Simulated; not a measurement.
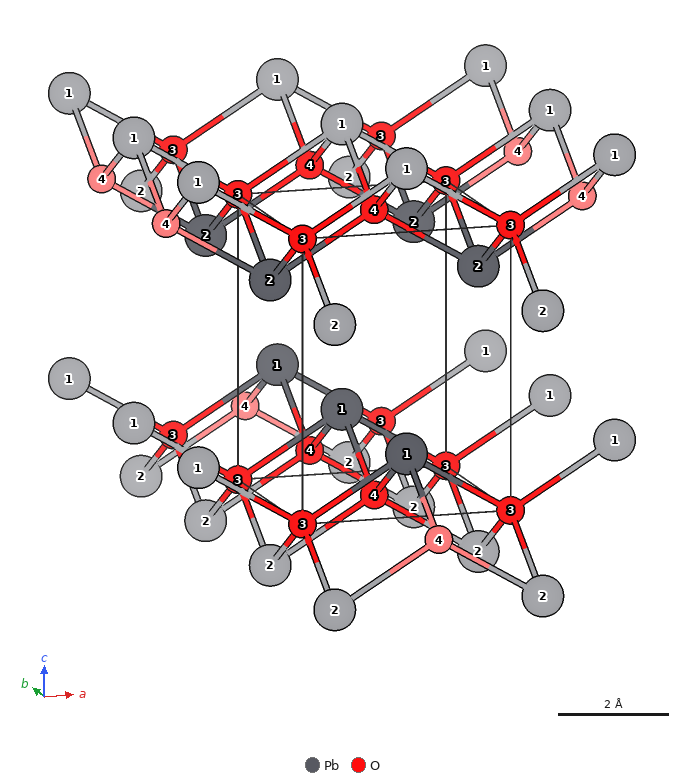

**Figure 1.** The structure as given in the input (ball-and-stick view of the cell of the calculation, repeated 1 × 2 × 1, seen slightly off an axis; neighbours outside the cell are drawn fainter; atoms are numbered from 1 in the order of the input). An atom can appear more than once, as a periodic image. Near neighbours in the periodic cell (some may lie outside the picture): Pb has 4 O at 2.32 Å; O has 4 Pb at 2.32 Å.

Single-point calculation, with input and output: PbO

- system: PbO (P4/nmm, 4 atoms in the cell)
- method: DFT, r2SCAN, plane waves, PAW

The structure was built on a prototype by a generator; it need not be a known phase.

The input:
```yaml
crystal:
  lattice:
    - [3.9875573859, 0.0, 0.0]
    - [0.0, 3.9875573859, 0.0]
    - [0.0, 0.0, 5.3455961269]
  atoms:
    - { symbol: Pb, position: [0.5, 0.0, 0.2222475185], spin: 2.0 }
    - { symbol: Pb, position: [0.0, 0.5, 0.7777524815] }
    - { symbol: O, position: [0.0, 0.0, 0.0] }
    - { symbol: O, position: [0.5, 0.5, 0.0] }
basis:
  ecutwfc: 500
  ecutrho_ratio: 4
kpoints:
  mp_grid: { grid: [6, 6, 4] }
hamiltonian:
  xc: r2scan
scf:
  occupations: { method: gaussian, width: 0.05 }
  max_iter: 75
output:
  forces: true
  stress: true
```

Command:
```bash
dft run input.yaml --threads 4 --pin off --max-ram 7168MiB --backend cpu --events-out ev --progress --plain --runs-dir out
```

Output:
```
Error: inconsistent input (magnetization.spin_polarized): false but per-atom `spin:`, `per_species`, `initial_magnetization`, `magnetic_field`, or `spin_locking` is set
```

What the run reported:

```json
{"quantity": "outcome", "value": "refused by the program"}
{"quantity": "space group (tolerance 0.01 Å)", "value": "P4/nmm (129)"}
{"quantity": "hardware", "value": "4 threads of Arm Neoverse V2, 24 GiB of memory available, shared host"}
```

This input holds a deliberate fault: a moment without spin polarisation (`magnetization` and `crystal.atoms[0].spin`). The program refused the input: “inconsistent input (magnetization.spin_polarized): false but per-atom `spin:`, `per_species`, `initial_magnetization`, `magnetic_field`, or `spin_locking` is set”

The run behind this (4 atoms in its input) lasted 0.02 s of wall time on 4 threads of Arm Neoverse V2. The machine was shared, so the time is rough. The program was a development build.
